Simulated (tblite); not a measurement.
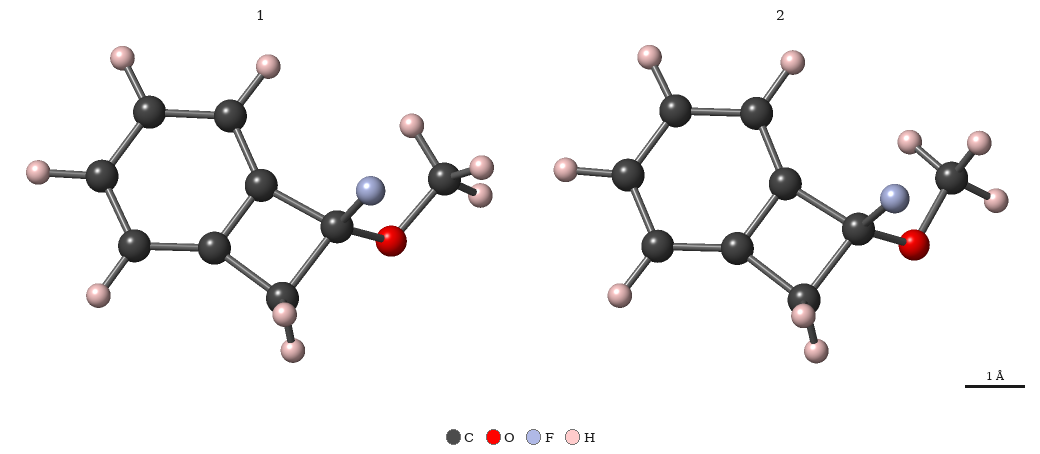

Two geometries of C9H9FO, drawn at one scale. One is the start of a relaxation, the other its converged end. Style: ball-and-stick. Shown at a tilt.

Theory: GFN2-xTB geometry optimisation, gas phase in tblite 0.8.0. 

> Which geometry has the lower energy?

Structure 2 is the relaxed one. The largest moves after the best rigid fit, 0.59 Å, are those of H atoms. By element the largest moves are H 0.59 Å, C 0.23 Å, O 0.23 Å, F 0.22 Å. Among the contacts that change: C–O 1.447 → 1.369 Å, C–F 1.340 → 1.395 Å, C–C 1.577 → 1.555 Å, C–C 1.374 → 1.396 Å. Among the angles between lasting bonds that change: O–C–C 115.6° → 119.5°, O–C–F 112.9° → 109.2°, O–C–H 108.7° → 105.8°. Groups turn about C–O by about 25°. Over 78 geometry steps the energy falls by 5.76 kcal/mol.
